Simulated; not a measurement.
**Band-structure calculation of GdAl2N3**

- system: GdAl2N3 (6 atoms in the cell)
- method: DFT PBE, scalar-relativistic, plane waves, PAW, spin-polarised

The structure was made by a generator, so it may or may not be a known phase. Figures and captions count atoms from 1; the log counts them from 0 in places.

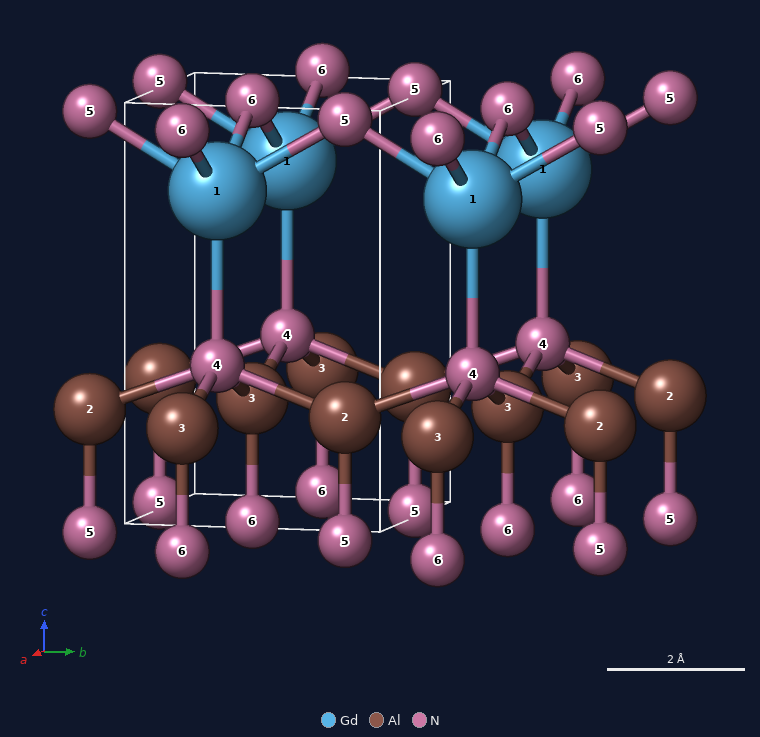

The structure as given in the input (ball-and-stick view of the cell of the calculation, repeated 2 × 2 × 1, seen slightly off an axis; atoms are numbered from 1 in the order of the input). An atom can appear more than once, as a periodic image. Near neighbours in the periodic cell (some may lie outside the picture): Gd has 5 N at 2.24 to 2.57 Å; Al has 3 N at 1.82 to 2.06 Å; N has 4 Al at 2.06 Å and 1 Gd at 2.57 Å; N has 1 Al at 1.82 Å and 2 Gd at 2.24 Å.

Input
```yaml
crystal:
  lattice:
    - [3.878211784, 0.0, 0.0]
    - [0.0, 3.878211784, 0.0]
    - [0.0, 0.0, 6.2118597843]
  atoms:
    - { symbol: Gd, position: [0.5, 0.5, 0.8359759834], spin: 7.38 }
    - { symbol: Al, position: [0.5, 0.0, 0.3077174631] }
    - { symbol: Al, position: [0.0, 0.5, 0.3077174631] }
    - { symbol: "N", position: [0.5, 0.5, 0.4217535901] }
    - { symbol: "N", position: [0.5, 0.0, 0.0153407051], spin: -0.2 }
    - { symbol: "N", position: [0.0, 0.5, 0.0153407051], spin: -0.2 }
basis:
  ecutwfc: 420
kpoints:
  mp_grid: { grid: [10, 10, 6] }
  band_path:
    path:
      - [[0.0, 0.0, 0.0], [0.0, 0.5, 0.0], [0.5, 0.5, 0.0], [0.0, 0.0, 0.0], [0.0, 0.0, 0.5], [0.0, 0.5, 0.5], [0.5, 0.5, 0.5], [0.0, 0.0, 0.5]]
      - [[0.0, 0.5, 0.0], [0.0, 0.5, 0.5]]
      - [[0.5, 0.5, 0.0], [0.5, 0.5, 0.5]]
    npoints: 14
hamiltonian:
  xc: pbe
scf:
  occupations: { method: gaussian, width: 0.1 }
  n_extra_bands: 15
output:
  forces: true
  stress: true
  eigenvalues: true
  populations: true
  dos: { projected: true, de: 0.02, nscf_kmesh: { grid: [12, 12, 8] } }
  bader: true
magnetization:
  spin_polarized: true
checkpoint:
  read: start.run
  write: ck
  compress: false
  write_wavefunctions: false
  write_every: 100000
```

Machine: 1 thread of Arm Neoverse V1, 24 GiB of memory available, shared host.

Run as:
```bash
dft run input.yaml --threads 1 --pin off --max-ram 2560MiB --backend cpu --events-out ev --progress --plain --runs-dir out
```

The program's output
```
Warning: checkpoint.read: spin seed differs: saved dc011dfcff8b…, current de161161b326…; the loaded state replaces the seed-built initial guess (but the starting_ns of a DFT+U solve that opens without the state's occupation matrices), so the run may converge into the producing seed's basin, or, where the symmetry group that follows from this deck's starting moments and starting_ns does not hold the saved magnetisation, lose that magnetisation at its first build. Where atoms have moved since the state was saved, this difference can also decide whether moments are moved with them. A self-consistent run of this deck without the state starts from its starting moments and, under a DFT+U term, its starting_ns
Gd: projections on atomic orbitals take those of the free atom [Kr 4d10] 4f7 5s2 5p6 5d1 6s2, of charge +0.00 (hamiltonian.pseudopotentials.projection_atoms); the dataset's partial waves leave at most 2.5e-4 of an orbital's norm unspanned inside its sphere
scf.n_extra_bands = 15 over 20 filled bands (N_el = 39.0): the run solves 35 bands
Engine: dft, aarch64-unknown-linux-gnu
Pseudopotentials: kind: paw
Pseudopotential: Gd, paw, valence charge 18, recommended cutoff 420 eV (normal), Gd.paw
Pseudopotential: Al, paw, valence charge 3, recommended cutoff 420 eV (normal), Al.paw
Pseudopotential: N, paw, valence charge 5, recommended cutoff 420 eV (normal), N.paw
Functional definition: PBE
  parameter kappa = 0.804
  parameter beta = 0.06672455060314922
  exchange = pbe_x(kappa = kappa, mu = beta*pi^2/3)
  correlation = pbe_c(beta = beta)
Crystal: 6 atoms, lattice volume = 93.430 Å³
Basis set: ecut = 420 eV, 1853 PW (Γ), exchange–correlation on 54×54×90 points (8 copies of the dense FFT grid, shifted against one another)
Bands: 35, of which v1, the nominal top of the filled ones, is band 20 counted from 1 (19 counted from 0)
Symmetry: 8 space group operations
Space group: P4mm (ITA 99), of the structure as read, at distance tolerance 4.5e-5 Å
Magnetic group: BNS 99.163 (UNI 823), of the structure as read, at distance tolerance 4.5e-5 Å
k-points: 84 of 600 (time reversal used)
Non-local potential: Gd, projectors of the file, l = 0: 3, l = 1: 2, l = 2: 2, l = 3: 3
Non-local potential: Al, projectors of the file, l = 0: 2, l = 1: 2, l = 2: 1
Non-local potential: N, projectors of the file, l = 0: 2, l = 1: 2, l = 2: 1
PAW form: soft (Blöchl's): semilocal exchange-correlation on the pseudo side does not see the compensation charge
PAW one-centre angular grid: Gd, 590 points (default); XC on 64 Gauss nodes
PAW one-centre angular grid: Al, 110 points (default); XC on 64 Gauss nodes
PAW one-centre angular grid: N, 110 points (default); XC on 64 Gauss nodes
Initial density: read from a saved state, or passed on in memory by an earlier SCF of this step, an earlier step, the calling program or the single point that the run made first
Stability of the state it starts from, as read at its close in the collinear treatment: not read negative (Ritz values of 1 − χ₀K, real part plus size of imaginary part, from 0.82 to 0.87, by its mixing steps under the symmetry group of the SCF that read it); its run was given moments
Starting moments: Σ|m| = 7.78 μB on 3 of 6 sites; this step starts from the density that it was given
Initial wavefunctions: pseudopotential atomic-orbital guess
Functional: x = pbe(κ = 0.804, μ = 0.2195149727645171), c = pbe(β = 0.06672455060314922)
iter 1 solved again at ethr=2.74e-7 eV; its pass at ethr=3.10e-3 eV (dr2=1.07e-4 eV) is discarded
SCF iter   1: F=—  HF=-11560.636715 eV  |F-HF|=—  |Δ(HF+E_count)|=         —  Δρ=3.13e-7 (↑2.99e-7 ↓3.13e-7)  dr2=1.98e-10  dr2_m=5.76e-12  M=6.355 μB ∫|m|=7.562 μB  β_m=0.30  ethr=2.74e-7  ⟨swp⟩=3.0  Hψ=41557  notcnv=0
eigensolver tolerance schedule: the retry pair's looser diagonalisation over-reported the residual by 538219.29 of it (diagonalisation noise at an unbounded share of the residual, at the tolerance the schedule requests for it); recorded, not acted on — ethr = c·dr2/N_el stays at c = 1.0e-1
preconditioner: auto → Kerker (q_TF=auto, 2.359 Å⁻¹)  [metal: Δε(μ)=0.011 eV  Ē_g=12.294 eV  σ=0.100 eV  W_gap=0.06  n_scr=20 (ndim 8)  ℏωp=23.4 eV  f_vac=0.037  D(μ)=2.90/eV (n_scr^D=20)]
spin=Collinear: Kerker preconditioning applied to the charge; magnetization (m = ρ↑ − ρ↓) channel mixes plain (no charge-response kernel on spin).
SCF iter   2: F=—  HF=-11560.636715 eV  |F-HF|=—  |Δ(HF+E_count)|=   3.17e-7  Δρ=1.59e-7 (↑1.16e-7 ↓1.59e-7)  dr2=6.21e-11  dr2_m=1.70e-12  M=6.355 μB ∫|m|=7.562 μB  β_m=0.26  ethr=1.00e-12  ⟨swp⟩=8.2  Hψ=25254  notcnv=0
SCF iter   3: F=-11560.636715 eV  HF=-11560.636715 eV  |F-HF|=1.46e-11  |Δ(HF+E_count)|=  3.64e-12  Δρ=1.06e-7 (↑8.07e-8 ↓1.06e-7)  dr2=2.60e-11  dr2_m=8.30e-13  M=6.355 μB ∫|m|=7.562 μB  ethr=1.00e-12  ⟨swp⟩=1.0  Hψ=12472  notcnv=0
SCF 1 converged in 3 iterations: F = -11560.636715 eV  dr2 = 2.60e-11
  greatest PAW one-centre occupation: 0.999 electrons in one spin orbital (limit 2), on the Gd atom at site 0 (counted from 0), in its partial waves of l = 0
NSCF: frozen V_eff on 129 k-points
NSCF: frozen V_eff on 140 k-points
SCF converged after 3 iterations
Magnetization: 6.3554 μB (22.6777 up, 16.3223 down)
Absolute magnetization: 7.5623 μB (∫|ρ↑−ρ↓|, with the PAW one-centre terms)
Spin contamination: 0.5696 ħ² per cell (⟨S²⟩ above its minimum at these occupations)
Per-site moments (μB) at R_I (Å): [(6.706194316075077, 0.9225207840155313), (-0.003319077908989825, 0.749183912764738), (-0.0033190779089898553, 0.749183912764738), (-0.035021154447603765, 0.851583129981867), (-0.17965690472775978, 0.749183912764738), (-0.17965690472775991, 0.749183912764738)]
Free energy (F): -11560.636715 eV
Harris-Foulkes:  -11560.636715 eV  (|F-HF|=1.46e-11)
Internal energy: -11560.622215 eV  (E = F + TS)
E sigma→0 (E₀):  -11560.629465 eV
Entropy (-TS):   -0.014500 eV (-2.417 meV/atom)
Fermi energy:    7.994575 eV
--- Per-component energies (eV) ---
  E_band       = -44.596178
  E_kinetic    = 841.363023
  E_local      = -3670.962887  (includes V_loc(G=0)·N_el)
  E_nonlocal   = 444.451706
  E_hartree    = 1523.646355
  E_xc         = -494.048046
  E_vxc        = -541.177164  (∫ρ·V_xc dr)
  E_paw        = -7763.354239  (= ΣΔE_a)
  E_vpaw       = -165.563684  (= ΣTr[D̂ρ^β])
  E_aug_tail   = 0.000265  (compensation charges beyond the density's cutoff)
  E_ewald      = -2441.718392
  E_smearing   = -0.014500  (= −TS)
  E_closure    = -0.000000  (closes the sum)
  Σ components = -11560.636715   (vs F -11560.636715, Δ=0.00e0)
--- Forces (eV/Å), atoms counted from 1 ---
  atom   1  Gd    -0.00000000     0.00000000    -0.00427028
  atom   2  Al     0.00000000     0.00000000     0.00011856
  atom   3  Al     0.00000000     0.00000000     0.00011856
  atom   4  N      0.00000000     0.00000000    -0.00355132
  atom   5  N     -0.00000000     0.00000000     0.00381505
  atom   6  N      0.00000000     0.00000000     0.00381505
  max |Σ_I F_I| component: 4.56e-5 eV/Å
--- Stress (GPa, compression-positive) ---
        0.005320       0.000000       0.000000
        0.000000       0.005320       0.000000
        0.000000       0.000000       0.008050
  P = ⅓ Tr σ = 0.0062 GPa (0.062 kbar)
--- Band table (eV; the first three rows and the last of 168) ---
  k-point 0 ↑: bands = ["-35.1884", "-12.9776", "-12.6986", "-12.6986", "-7.3200", "-5.0361", "-4.1234", "2.5660", "3.3533", "3.3533", "4.9024", "5.1241", "5.1241", "5.2091", "5.2218", "5.2218", "5.2830", "5.2856", "5.4552", "5.5524", "5.5524", "5.8321", "8.7301", "8.7301", "10.6891", "11.8661", "13.2262", "13.4800", "13.4800", "13.7028", "13.9905", "15.3272", "15.3272", "16.0340", "16.5131"]
  k-point 1 ↑: bands = ["-35.1884", "-12.9824", "-12.6985", "-12.6985", "-7.2672", "-5.0993", "-4.1229", "2.5777", "3.3221", "3.3221", "4.8925", "5.0632", "5.1163", "5.1163", "5.2183", "5.2183", "5.2711", "5.2856", "5.4446", "5.6311", "5.6311", "6.0383", "8.7270", "8.7270", "10.8134", "11.5307", "13.2389", "13.4035", "13.4035", "13.7214", "14.6179", "15.1361", "15.1361", "15.7186", "16.4663"]
  k-point 2 ↑: bands = ["-35.1884", "-12.9918", "-12.6984", "-12.6984", "-7.1522", "-5.2350", "-4.1217", "2.6067", "3.2635", "3.2635", "4.8500", "4.8718", "5.1054", "5.1054", "5.2149", "5.2149", "5.2308", "5.2854", "5.4250", "5.7785", "5.7785", "6.4215", "8.7201", "8.7201", "10.8864", "11.0911", "13.2384", "13.2384", "13.2652", "14.3504", "14.8648", "14.8648", "15.1289", "15.4371", "16.3743"]
  k-point 83 ↓: bands = ["-32.1492", "-11.1944", "-11.1944", "-10.7320", "-6.4893", "-4.3778", "-4.3778", "1.8439", "1.8439", "3.3726", "3.5027", "5.7541", "5.7541", "6.0726", "6.8379", "7.1526", "9.1176", "10.3457", "10.4242", "10.4409", "10.4409", "10.5693", "10.5693", "10.8627", "11.5279", "11.5279", "12.9016", "13.0027", "13.0027", "14.1513", "14.3682", "15.8074", "16.0726", "16.0726", "17.5884"]
--- Löwdin populations: 6 sites ---
  site symbol       q [e]    m [muB]
     0     Gd     17.2607     6.9716
     1     Al      2.2481    -0.0350
     2     Al      2.2481    -0.0350
     3      N      5.9229    -0.0438
     4      N      5.5499    -0.2465
     5      N      5.5499    -0.2465
  spilling = 0.005652 (of n_electrons = 39.000000)
--- Bader charges: 6 sites ---
  site symbol  charge [e]  shift [e]    m [muB]
     0     Gd      1.8208     0.0009     6.9238
     1     Al      1.8630     0.0013    -0.0333
     2     Al      1.8630     0.0013    -0.0333
     3      N     -2.6339     0.0007    -0.0507
     4      N     -1.4564     0.0014    -0.2256
     5      N     -1.4564     0.0014    -0.2256
  estimated error of the sums over rays = 7.5e-4 e
```

File bader_charges.tsv
```
# site	symbol	x_ang	y_ang	z_ang	partial_charge_e	electrons	volume_ang3	relative_density_drop	shared_charge_e	partial_wave_shift_e	spin_moment_mub
# quadrature_error_electrons = 7.5e-4
0	Gd	1.9391	1.9391	5.1930	1.82083	62.17917	18.52	-	1.82083	0.00088	6.92377
1	Al	1.9391	0.0000	1.9115	1.86296	11.13704	9.55	-	1.86296	0.00129	-0.03325
2	Al	0.0000	1.9391	1.9115	1.86297	11.13703	9.55	-	1.86297	0.00129	-0.03325
3	N	1.9391	1.9391	2.6199	-2.63390	9.63390	23.58	-	-2.63390	0.00073	-0.05074
4	N	1.9391	0.0000	0.0953	-1.45643	8.45643	16.11	-	-1.45643	0.00136	-0.22557
5	N	0.0000	1.9391	0.0953	-1.45644	8.45644	16.11	-	-1.45644	0.00136	-0.22557
```

File populations.tsv
```
# site	symbol	l	j	q_up	q_dn
# orbitals = lowdin
# n_electrons = 39.000000
# spilling = 0.005652
# projection_atom_Gd: [Kr 4d10] 4f7 5s2 5p6 5d1 6s2
0	Gd	0_5S	-	0.978943	0.981107
0	Gd	0_6S	-	0.199471	0.174785
0	Gd	1_5P	-	2.973395	2.966296
0	Gd	2_5D	-	0.998543	0.856027
0	Gd	3_4F	-	6.965759	0.166339
1	Al	0_3S	-	0.327646	0.331750
1	Al	1_3P	-	0.778913	0.809822
2	Al	0_3S	-	0.327646	0.331750
2	Al	1_3P	-	0.778913	0.809822
3	N	0_2S	-	0.771910	0.782440
3	N	1_2P	-	2.167643	2.200917
4	N	0_2S	-	0.766355	0.773847
4	N	1_2P	-	1.885313	2.124351
5	N	0_2S	-	0.766355	0.773847
5	N	1_2P	-	1.885313	2.124351
```

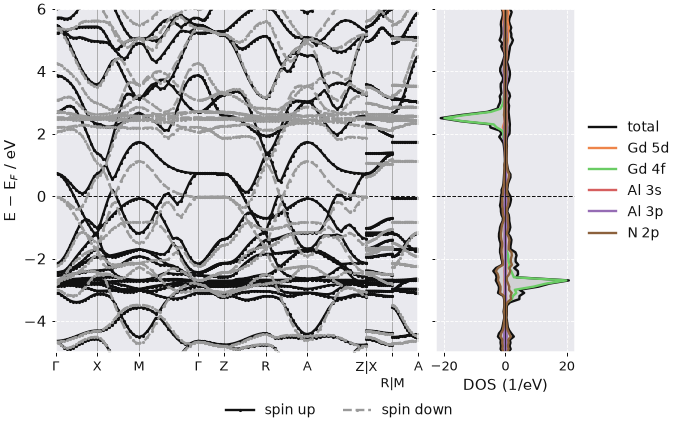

Band structure along Γ–X–M–Γ–Z–R–A–Z|X–R|M–A and density of states (projected on Löwdin-orthogonalised atomic shells), with energies from the Fermi level. Bands cross the Fermi level: a metal at this level of theory.

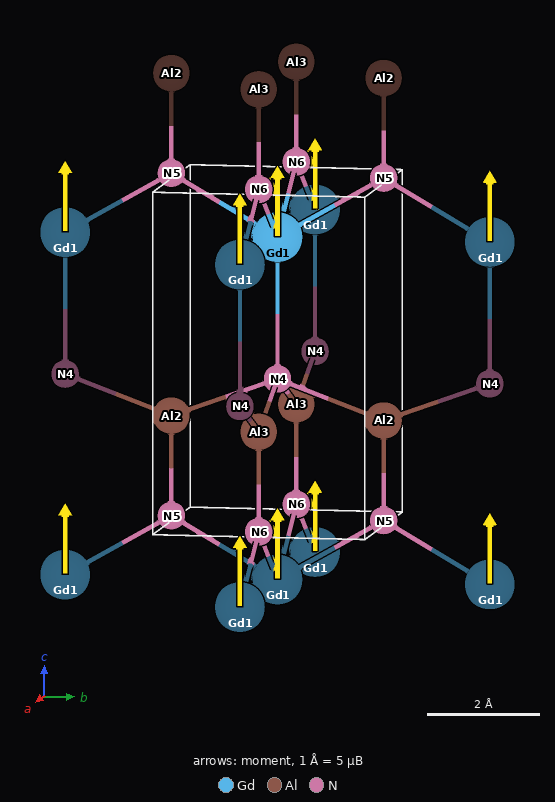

Magnetic moments of the sites as yellow arrows (ball-and-stick view of the cell of the calculation, seen slightly off an axis; neighbours outside the cell are drawn fainter; atoms are numbered from 1 in the order of the input); small moments hardly show. The run is collinear, so the axis drawn is arbitrary. Site moments: Gd1 (6.71 μB); N5, N6 (−0.18 μB). They are counted near the atoms and needn't add up to the moment of the cell.

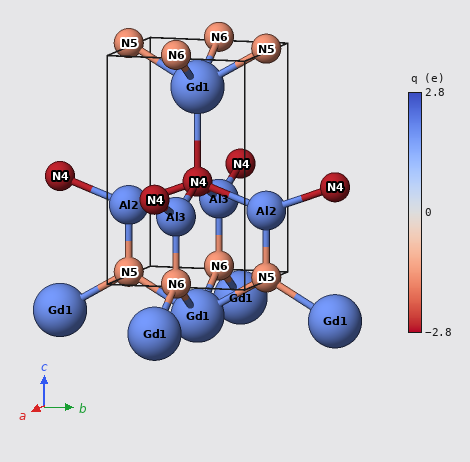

Bader charges, as the colour of each atom (ball-and-stick view of the cell of the calculation, seen slightly off an axis; bonded neighbours outside the cell are drawn too; atoms are numbered from 1 in the order of the input). By element: Gd +1.82, Al +1.86 and N −2.63 to −1.46 e.

Summary

- outcome: converged
- space group (tolerance 0.01 Å): P4mm (99)
- electrons treated: 39
- free energy: −11560.6367 eV
- Fermi energy: 7.995 eV
- gap on the k-point mesh: none (metallic)
- net moment of the cell: 6.36 μB
- integrated absolute moment: 7.56 μB
- pressure: 0.01 GPa
- largest force (length of the vector): 0.004 eV/Å
- wall time: 4.1 min
- peak memory: 0.62 GiB

Notes

The program warns: the state was not tested for a lower one.
